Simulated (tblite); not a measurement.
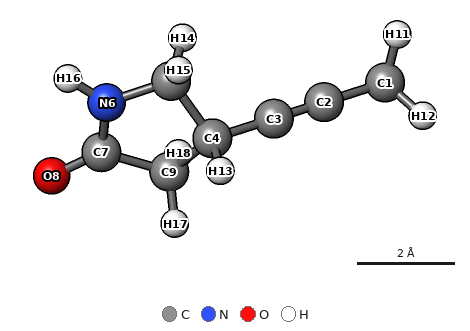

*The input geometry (ball-and-stick view, seen at a tilt; atoms are numbered from 1 in the order of the input).*

Bond lengths as drawn: C–C 1.20 to 1.54 Å, C–H 1.09 to 1.10 Å, C–N 1.35 to 1.44 Å, C–O 1.21 Å and H–N 1.01 Å.

## Run report: C$_{7}$H$_{9}$NO, molecular dynamics

System: C$_{7}$H$_{9}$NO, SMILES CC#C[C@H]1CNC(=O)C1.
Method: GFN2-xTB Langevin dynamics, gas phase (tblite 0.8.0).

Log:
```
t/fs     T/K      E/eV
    0.0   254.5   -721.90421
   25.0   196.4   -721.53263
   50.0   249.8   -721.52560
   75.0   260.5   -721.48008
  100.0   263.1   -721.30192
  125.0   337.6   -721.20709
  150.0   271.8   -721.32048
  175.0   399.8   -721.15417
  200.0   308.6   -721.11536
  225.0   312.6   -721.24335
  250.0   382.7   -721.29397
  275.0   342.2   -721.21811
  300.0   282.8   -721.13420
  325.0   386.3   -721.25308
  350.0   316.8   -721.19381
  375.0   277.9   -721.32790
  400.0   227.7   -721.34333
  425.0   282.1   -721.34368
  450.0   305.8   -721.24413
  475.0   373.9   -721.27302
  500.0   334.5   -721.05523
  525.0   391.6   -721.12299
  550.0   296.2   -721.31180
  575.0   231.8   -721.29565
  600.0   326.8   -721.41824
  625.0   268.7   -721.25710
  650.0   317.6   -721.26430
  675.0   264.2   -721.28359
  700.0   320.0   -721.17148
  725.0   408.1   -721.32381
  750.0   211.7   -721.16571
  775.0   283.8   -721.21355
  800.0   351.9   -721.29830
  825.0   364.6   -721.18758
  850.0   263.7   -720.90344
  875.0   357.2   -720.94826
  900.0   298.4   -721.18515
  925.0   290.9   -721.16989
  950.0   265.4   -721.13461
  975.0   439.4   -721.26083
 1000.0   324.9   -720.76729
```

Trajectory as extended XYZ (Å, eV, eV/Å), 12 of the 41 frames kept, from step=0 to step=40:
```
18
Properties=species:S:1:pos:R:3:forces:R:3 step=0 time_fs=0.0 energy=-721.90421 temperature=254.5
C     3.5281   -0.3877   -0.8915    0.0058   0.0038  -0.0020
C     2.1589   -0.2921   -0.4369   -0.0023   0.0002  -0.0026
C     1.0269   -0.2155   -0.0507    0.0018  -0.0024   0.0023
C    -0.3524   -0.1267    0.3839   -0.0014  -0.0049  -0.0003
C    -0.9467    1.2860    0.1944   -0.0012  -0.0018  -0.0002
N    -2.3353    1.0164   -0.0790   -0.0064  -0.0006   0.0004
C    -2.6103   -0.2475   -0.4684    0.0001  -0.0005  -0.0059
O    -3.6968   -0.6633   -0.7915    0.0022   0.0050   0.0021
C    -1.3009   -1.0216   -0.4283   -0.0031  -0.0024  -0.0013
H     3.5601   -0.8288   -1.8873    0.0007  -0.0041  -0.0007
H     3.9778    0.6039   -0.9299    0.0023   0.0061   0.0002
H     4.1051   -1.0109   -0.2091    0.0009  -0.0049   0.0009
H    -0.4121   -0.4020    1.4425    0.0005  -0.0035   0.0006
H    -0.4660    1.7988   -0.6498   -0.0014   0.0001  -0.0067
H    -0.8316    1.9056    1.0872   -0.0024   0.0007   0.0010
H    -3.0284    1.7459   -0.1086   -0.0004   0.0004   0.0036
H    -1.4371   -2.0115    0.0016   -0.0025   0.0038   0.0055
H    -0.9481   -1.1428   -1.4551    0.0066   0.0049   0.0033
18
Properties=species:S:1:pos:R:3:forces:R:3 step=4 time_fs=100.0 energy=-721.30192 temperature=263.1
C     3.6196   -0.7270   -0.2163   -1.2337   0.2506   1.3269
C     2.1929   -0.3449   -0.0845    4.1674  -0.8640  -0.4604
C     1.0407   -0.1756    0.0367   -3.2315   0.4788   0.1238
C    -0.3884   -0.0322    0.1599   -0.4530  -1.4712   0.2804
C    -0.9598    1.3403   -0.0545   -0.5301   1.4146  -0.0637
N    -2.3848    1.0824   -0.1583   -1.2534   0.1350   0.2663
C    -2.6417   -0.1716   -0.6233    1.0591  -0.4691  -0.1117
O    -3.7261   -0.6159   -0.8831   -0.2863  -0.1656  -0.0140
C    -1.2404   -0.9627   -0.7786   -1.0765   2.0367   1.5591
H     3.6492   -1.4829   -0.9972    0.4621   0.2481  -0.0307
H     4.2107    0.1816   -0.3793   -0.0103  -0.5394  -0.2258
H     3.8978   -1.1819    0.7739    0.0074   0.3389  -0.9624
H    -0.6879   -0.3229    1.1851    0.2682  -0.0078  -0.0791
H    -0.6294    1.8032   -1.0292    0.0965  -0.1538   0.9683
H    -0.7632    1.9800    0.8394    0.0801  -0.0827  -0.8744
H    -3.1841    1.7526    0.1265    1.9112  -1.4395  -0.7619
H    -1.2807   -2.0063   -0.4720   -0.1649   0.2709   0.0511
H    -0.8980   -0.8801   -1.7776    0.1878   0.0196  -0.9917
18
Properties=species:S:1:pos:R:3:forces:R:3 step=7 time_fs=175.0 energy=-721.15417 temperature=399.8
C     3.5695   -0.6952    0.0512   -1.7659   0.0769   0.1369
C     2.1067   -0.5207    0.0842   -1.2986   0.1772   0.0011
C     0.9156   -0.2815   -0.0311    4.1665  -1.1642   0.8230
C    -0.4337   -0.0947    0.2813   -1.4596   0.0093  -1.5320
C    -0.7928    1.3594   -0.1336   -1.3005  -0.0102  -0.0358
N    -2.1806    1.1672   -0.5466   -1.1192   0.1682  -0.1068
C    -2.6315   -0.1283   -0.7029    2.7975   0.7891  -0.0097
O    -3.7363   -0.4465   -0.9872   -1.4606  -0.4037  -0.2259
C    -1.3656   -1.0424   -0.5596    0.1849   2.8445  -1.3064
H     3.7699   -1.6330   -0.4125    0.3252  -0.4571  -1.0475
H     3.8790    0.1892   -0.4894    0.9145  -0.1950   0.1691
H     3.9502   -0.8698    1.0509    0.0821   0.8323   0.2535
H    -0.6869   -0.3741    1.2750    0.0917   0.4081   1.2119
H    -0.1636    1.7378   -0.9608   -0.1948  -0.4654  -0.0124
H    -0.7190    2.1564    0.6335   -0.0905  -0.7269   0.1011
H    -2.8750    1.9402   -0.6323    0.9844  -0.8554   0.1242
H    -1.5524   -1.9736   -0.1402   -0.4009  -1.3631   0.9813
H    -0.9133   -1.2331   -1.5627   -0.4562   0.3355   0.4745
18
Properties=species:S:1:pos:R:3:forces:R:3 step=11 time_fs=275.0 energy=-721.21811 temperature=342.2
C     3.4889   -0.6349    0.0566    0.3717   2.2358   0.4254
C     2.0665   -0.5204    0.1057   -0.6279  -0.3024   0.0280
C     0.8882   -0.4410    0.3118    0.9030  -0.3563  -0.2813
C    -0.4907   -0.1030    0.4061    0.4819   2.7735   0.2346
C    -0.6688    1.2854   -0.3840   -2.9689  -0.8233   1.3958
N    -2.1218    1.1680   -0.8234    2.7256   0.0155   0.5257
C    -2.5471   -0.0957   -0.7979   -3.6065  -0.7033  -0.1585
O    -3.7202   -0.4152   -1.0885    2.4746   0.3637   0.4086
C    -1.4675   -0.9957   -0.2574    0.7052  -0.7172  -2.1677
H     3.8659   -0.7961   -0.9313    0.1238  -0.5365  -0.4757
H     3.8390    0.4177    0.3233    0.0143  -1.1715  -0.0204
H     3.8247   -1.3350    0.7925    0.4059  -0.3809   0.1613
H    -0.6569    0.1526    1.4826   -0.4871  -0.5535  -0.6127
H    -0.0125    1.3870   -1.2140    0.4879   0.1949  -0.4821
H    -0.6474    2.0825    0.3665    0.4485   0.1843  -0.5409
H    -2.6344    1.9505   -1.1793   -0.1170   0.0143  -0.1070
H    -1.7646   -1.7882    0.3782   -0.7070  -0.7175   0.3745
H    -0.9728   -1.4604   -1.1996   -0.6279   0.4803   1.2923
18
Properties=species:S:1:pos:R:3:forces:R:3 step=15 time_fs=375.0 energy=-721.32790 temperature=277.9
C     3.4588   -1.0573    0.1659    0.9076   1.5476   0.1754
C     2.1337   -0.4562    0.1395   -0.8443  -0.7142   0.1580
C     0.9562   -0.1888    0.2224    0.5549  -0.1475  -0.0124
C    -0.4551    0.1959    0.3486    0.5055   0.3733   0.2477
C    -0.7917    1.4330   -0.5754   -0.3223   0.1787   1.1142
N    -2.1566    1.1144   -0.9996    0.7274  -1.0116   0.7532
C    -2.6125   -0.1512   -0.7273    2.7819   1.2784   0.4136
O    -3.7027   -0.5854   -0.8438   -2.0910  -0.3803  -0.5625
C    -1.4044   -0.8976   -0.2274    0.6761   0.5652   0.5082
H     3.9658   -1.0772   -0.7963   -0.2664   0.2641  -0.2767
H     4.1011   -0.4634    0.8471   -0.2455   0.0724  -0.3167
H     3.5512   -2.0398    0.5509   -0.7372  -1.0649   0.3719
H    -0.5870    0.4469    1.4675   -0.3371  -0.4160  -1.5814
H    -0.0432    1.5146   -1.3881   -0.5612  -0.1425   0.0874
H    -0.7175    2.4027    0.0373   -0.3966  -1.1508  -0.8636
H    -2.7622    1.6543   -1.5378   -0.6192   1.4810  -0.7472
H    -1.7400   -1.6476    0.4621    0.2870  -0.4757   0.3583
H    -0.9187   -1.3251   -1.1078   -0.0196  -0.2572   0.1725
18
Properties=species:S:1:pos:R:3:forces:R:3 step=18 time_fs=450.0 energy=-721.24413 temperature=305.8
C     3.3102   -1.1751   -0.0886    3.4261   0.6130   0.0695
C     2.0106   -0.7487    0.1561   -2.1127   1.4651   0.0129
C     0.9986   -0.0874    0.1068    0.3349  -0.2501   0.4090
C    -0.3715    0.3840    0.2787    0.8227  -0.0279  -0.5785
C    -0.8398    1.4388   -0.7825    1.7865  -1.5216  -0.5121
N    -2.2444    1.1834   -0.7973    0.6830  -0.5393   0.5493
C    -2.5383   -0.1251   -0.5689    0.3257   0.4197   0.5543
O    -3.5908   -0.6567   -0.7783   -0.7481  -0.1906  -0.1843
C    -1.2996   -0.7875    0.0302   -1.4114   0.8548  -0.5511
H     4.0941   -0.3543    0.0390   -1.0962  -0.3003  -0.2727
H     3.7323   -1.9041    0.5712   -0.3992  -0.8490   0.6434
H     3.4450   -1.5410   -1.0839   -0.1139  -0.2806  -0.7826
H    -0.5026    0.7875    1.2678   -0.1142   0.1423   0.5445
H    -0.3402    1.0537   -1.7215   -0.5134   0.4752   0.1678
H    -0.4301    2.4489   -0.6539   -0.7904  -0.1739   0.4182
H    -2.8580    1.7244   -1.3266   -0.9980   0.9648  -0.8755
H    -1.5850   -1.3778    0.8646   -0.0460  -0.3336   0.9424
H    -1.0426   -1.4673   -0.7504    0.9645  -0.4682  -0.5546
18
Properties=species:S:1:pos:R:3:forces:R:3 step=22 time_fs=550.0 energy=-721.31180 temperature=296.2
C     3.3989   -1.2204   -0.3460   -0.2906  -1.2527  -0.2370
C     2.0517   -0.7634   -0.1023   -0.3993   0.4129   0.0863
C     0.9556   -0.3073    0.0895    0.3153  -0.0354  -0.3336
C    -0.3418    0.3243    0.3681    1.0168  -1.3030   0.6938
C    -0.7179    1.3185   -0.7285    0.4357   1.0944  -0.3665
N    -2.0865    1.0254   -1.1482    0.9686   0.6707  -0.0653
C    -2.5799   -0.0099   -0.4829   -0.9741  -1.0687   0.5728
O    -3.7608   -0.2993   -0.5522    0.4704  -0.4880   0.2978
C    -1.4604   -0.7222    0.3861   -1.0953   1.9735  -2.2853
H     3.6415   -2.0704    0.3038   -0.0775   0.2277   0.1461
H     3.4758   -1.6281   -1.3620    0.0247   0.3387   0.0279
H     4.1169   -0.4430   -0.1877    0.3044   0.4600   0.0125
H    -0.1226    0.7072    1.3899   -0.8447   0.4258  -0.5222
H     0.0608    1.1429   -1.5061   -0.7697   0.4705  -0.1443
H    -0.6380    2.3593   -0.3480   -0.0109  -0.3780  -0.3593
H    -2.7713    1.6075   -1.6750    1.2674  -0.4109   0.5906
H    -1.8873   -0.7861    1.3295   -0.5688  -0.7988   1.6587
H    -1.2454   -1.6458   -0.1231    0.2277  -0.3387   0.2271
18
Properties=species:S:1:pos:R:3:forces:R:3 step=25 time_fs=625.0 energy=-721.25710 temperature=268.7
C     3.4289   -1.1491   -0.6075    0.4608   1.2236   1.0979
C     2.0981   -0.6951   -0.2456    0.0251   0.1809   0.3210
C     1.0051   -0.3543    0.1166   -0.5351  -0.1595  -0.3198
C    -0.3563    0.1607    0.3438    1.6712   0.0869  -0.1083
C    -0.6705    1.2416   -0.7490    0.6947  -1.3813   1.9672
N    -2.0402    1.0715   -0.8787   -1.5989   4.2590  -2.0833
C    -2.6269    0.0394   -0.3974   -2.2961  -2.6458   1.7293
O    -3.8306   -0.1937   -0.4016    1.0431   0.0656  -0.1568
C    -1.5339   -0.7913    0.2707   -0.0489  -1.5196   0.6411
H     3.4137   -2.2045   -0.5375    0.1870  -1.1315  -0.1941
H     3.6112   -0.8089   -1.6244    0.3593  -0.0711   0.1020
H     4.2372   -0.7874    0.1299   -1.2049  -0.2129  -1.1580
H    -0.3150    0.5550    1.3728   -0.2141   0.4313  -0.3860
H    -0.2315    0.9871   -1.6624    1.3082  -0.3338  -1.4970
H    -0.3559    2.1935   -0.4143    0.1833   1.1972   0.2415
H    -2.5648    1.8554   -1.3162    0.2011  -0.9225   0.3095
H    -1.7929   -1.0597    1.3293   -0.1937  -0.1057  -1.0725
H    -1.3673   -1.7485   -0.3102   -0.0423   1.0391   0.5664
18
Properties=species:S:1:pos:R:3:forces:R:3 step=29 time_fs=725.0 energy=-721.32381 temperature=408.1
C     3.4947   -1.2100   -0.6789    0.2189  -0.1729   0.7920
C     2.1309   -0.7489   -0.3397    1.8258  -0.5498  -0.9671
C     1.0606   -0.2827   -0.1067   -2.4543   0.6256   0.9523
C    -0.3240    0.2182    0.2855    2.1511  -1.6058  -0.5960
C    -0.6897    1.3568   -0.6307   -2.0642  -0.9242  -0.1885
N    -2.1645    1.1903   -0.6470   -0.2767   0.2273  -0.0302
C    -2.7039   -0.0202   -0.2641   -0.2137   0.6366  -0.2956
O    -3.8989   -0.3227   -0.2390    2.5351   0.5831   0.0040
C    -1.4263   -0.8268    0.0371   -0.5394  -1.2640   1.4585
H     3.5607   -2.3143   -0.5672   -0.2193   0.5836   0.0289
H     3.8709   -1.0028   -1.7181   -0.6379   0.2900   1.1244
H     4.1636   -0.7706    0.1277   -0.4787  -0.3734  -1.1997
H    -0.3124    0.4517    1.3414    0.0617   0.4215   0.2197
H    -0.3019    1.2043   -1.6392    0.1123  -0.0576  -0.1175
H    -0.4276    2.3308   -0.2964    0.2108   0.7729   0.4141
H    -2.6999    1.9940   -0.9369   -0.3067  -0.2066  -0.0214
H    -1.5524   -1.5736    0.9163    0.1345   1.2358  -1.3321
H    -1.1799   -1.4095   -0.8412   -0.0591  -0.2219  -0.2457
18
Properties=species:S:1:pos:R:3:forces:R:3 step=33 time_fs=825.0 energy=-721.18758 temperature=364.6
C     3.3269   -1.5182   -0.7443   -0.5201  -1.0029  -0.0787
C     2.0701   -0.8674   -0.3795    2.7783  -1.3516  -1.1227
C     1.0809   -0.2358   -0.2836   -2.7689   1.8005   0.3888
C    -0.2536    0.2841    0.0501    1.2798   0.3965   0.0822
C    -0.8118    1.5338   -0.6441   -1.1786  -0.1886   1.2701
N    -2.2716    1.3409   -0.3150    1.9610  -1.6240  -0.7950
C    -2.6479   -0.0001   -0.2203    3.0686   2.0517   0.5482
O    -3.7228   -0.3984    0.0574   -1.6013  -0.7370  -0.0714
C    -1.2687   -0.7674   -0.2225   -2.5531   0.6186   2.4174
H     3.1827   -2.6266   -0.6428    0.0941   0.8216  -0.2358
H     3.6996   -1.2992   -1.7667   -0.5293   0.0248   0.6336
H     4.0730   -1.2426   -0.0271    0.5330   0.2351   0.3197
H    -0.2789    0.5094    1.1175    0.1538  -0.0261   0.2446
H    -0.6230    1.4924   -1.7153   -0.0283   0.3949  -0.0503
H    -0.4873    2.4643   -0.1195   -0.0348  -0.5554  -0.8354
H    -2.8280    2.1494   -0.3700   -1.0002   0.5027  -0.0905
H    -1.2841   -1.5023    0.5808   -0.1569  -0.1098   0.1869
H    -1.1831   -1.3010   -1.0800    0.5029  -1.2510  -2.8118
18
Properties=species:S:1:pos:R:3:forces:R:3 step=36 time_fs=900.0 energy=-721.18515 temperature=298.4
C     3.4763   -1.2469   -0.8561   -1.8475  -0.6737   1.7906
C     2.0791   -0.8090   -0.5909   -0.4076   1.0932  -0.2489
C     1.0357   -0.2629   -0.2788    1.4776  -0.8276  -1.0379
C    -0.3195    0.1245    0.1075    1.7503   0.8703  -0.2552
C    -0.8179    1.5111   -0.3493   -1.1435  -0.2991  -1.3717
N    -2.2826    1.2690   -0.3150    1.6378   0.5657  -0.2704
C    -2.6191   -0.0033   -0.1795    0.5853  -1.2366   0.2170
O    -3.7079   -0.4091    0.1004   -1.4243  -0.3766  -0.0041
C    -1.3696   -0.8476   -0.3416    0.0608   0.5939  -1.4114
H     3.4456   -2.3323   -0.6296    0.5091   0.5809   0.2828
H     3.8943   -1.1592   -1.8055   -0.1427   0.3900  -1.9029
H     4.1137   -0.6439   -0.2261    0.2262  -0.2995   0.6116
H    -0.2156    0.1770    1.1675   -0.5062  -0.1295   1.2306
H    -0.4443    1.7950   -1.3499   -0.3693  -0.5799  -0.2822
H    -0.5505    2.3873    0.1970    0.1281   0.2339   1.2310
H    -3.0446    1.9000   -0.3512   -0.1214   1.0495   0.0380
H    -1.3428   -1.7190    0.2576   -0.2527  -0.9658   0.2679
H    -1.2364   -1.0762   -1.4430   -0.1600   0.0110   1.1152
18
Properties=species:S:1:pos:R:3:forces:R:3 step=40 time_fs=1000.0 energy=-720.76729 temperature=324.9
C     3.5097   -0.7415   -1.1176   -0.1422   0.5700   4.7563
C     2.1908   -0.4066   -0.6900   -1.9146   0.4772  -0.5268
C     1.0774   -0.1151   -0.3425   -1.2011   0.1706   1.0219
C    -0.2533    0.0582    0.3503    0.8013  -0.6315  -0.0608
C    -0.9855    1.3851    0.0743    0.8829   0.7424   1.4679
N    -2.3930    1.0986    0.0070    0.4344  -1.8726   0.2600
C    -2.6329   -0.2390   -0.2462   -1.1539  -0.1320   0.0810
O    -3.7482   -0.7007   -0.4903    1.9907   0.5294   0.3552
C    -1.2765   -0.9302   -0.1891    0.5055  -1.0477  -2.2253
H     3.6367   -1.5928   -0.3692    1.0566   0.8833  -0.8340
H     3.6897   -1.0790   -2.0422    0.2083  -0.9510  -3.2893
H     4.0700    0.1830   -0.8752    0.4418  -0.8482  -0.1037
H    -0.0903   -0.1004    1.4661   -0.1628   0.2316  -1.1933
H    -0.7170    1.8013   -0.9023    0.6237   0.4098   0.4349
H    -0.7202    1.9880    1.0190   -0.5841   0.1428  -1.7495
H    -2.9871    1.7392   -0.4501   -0.6840   0.7933  -0.1262
H    -1.1878   -1.9447    0.1728   -0.4908  -0.0404   0.7942
H    -0.9778   -1.1373   -1.2858   -0.6117   0.5731   0.9376
```

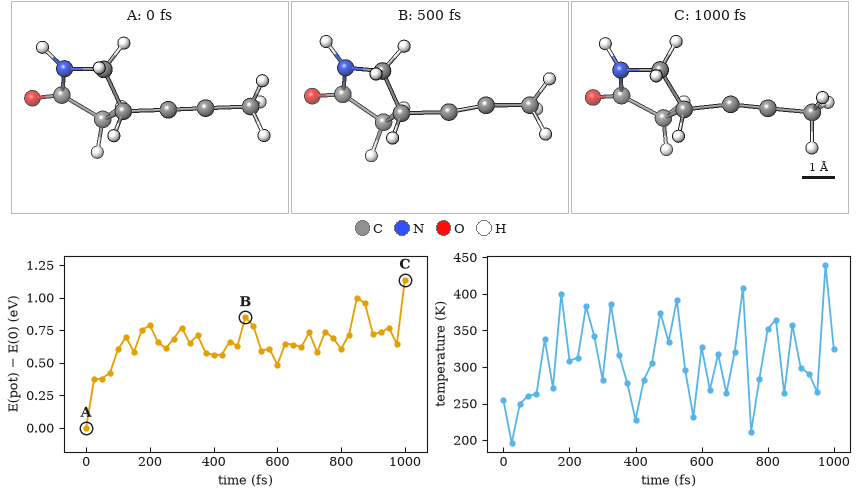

*Frames of the molecular dynamics (ball-and-stick, seen at a tilt) above the curves, on which the letters mark them.*

The trajectory kept here has 41 frames over 1000 fs. The temperature starts at 254 K, ranges from 196 to 439 K and averages 315 K over the second half. The potential energy ends 1.137 eV above its first value. After an unweighted best fit of the last frame on the first, the root-mean-square displacement is 0.66 Å, and H10 has moved furthest (1.60 Å).

This output came from the following input.

Input file:
```
{"job": {"kind": "md", "xc": "GFN2-xTB", "basis": "xTB", "temperature": 300, "steps": 2000, "every": 50}, "charge": 0, "multiplicity": 1}
C      3.528098    -0.387733    -0.891468
C      2.158869    -0.292101    -0.436905
C      1.026866    -0.215536    -0.050679
C     -0.352395    -0.126677     0.383863
C     -0.946678     1.286044     0.194436
N     -2.335291     1.016396    -0.078993
C     -2.610338    -0.247494    -0.468389
O     -3.696816    -0.663282    -0.791492
C     -1.300871    -1.021553    -0.428326
H      3.560149    -0.828823    -1.887254
H      3.977815     0.603923    -0.929856
H      4.105117    -1.010876    -0.209135
H     -0.412119    -0.401998     1.442511
H     -0.466014     1.798841    -0.649817
H     -0.831624     1.905615     1.087189
H     -3.028362     1.745882    -0.108553
H     -1.437089    -2.011530     0.001589
H     -0.948076    -1.142779    -1.455137
```

The first line tells a small driver script what to run in tblite; the rest is the geometry in Å.

Command:
```bash
OMP_NUM_THREADS=1 python <driver script> task.json out
```

Summary:

- outcome: finished
- mean temperature over the second half: 315 K
- trajectory: 41 frames kept, 1000 fs
- hardware: 1 CPU thread, shared host
- wall time: 42 s
- peak memory: 0.19 GiB
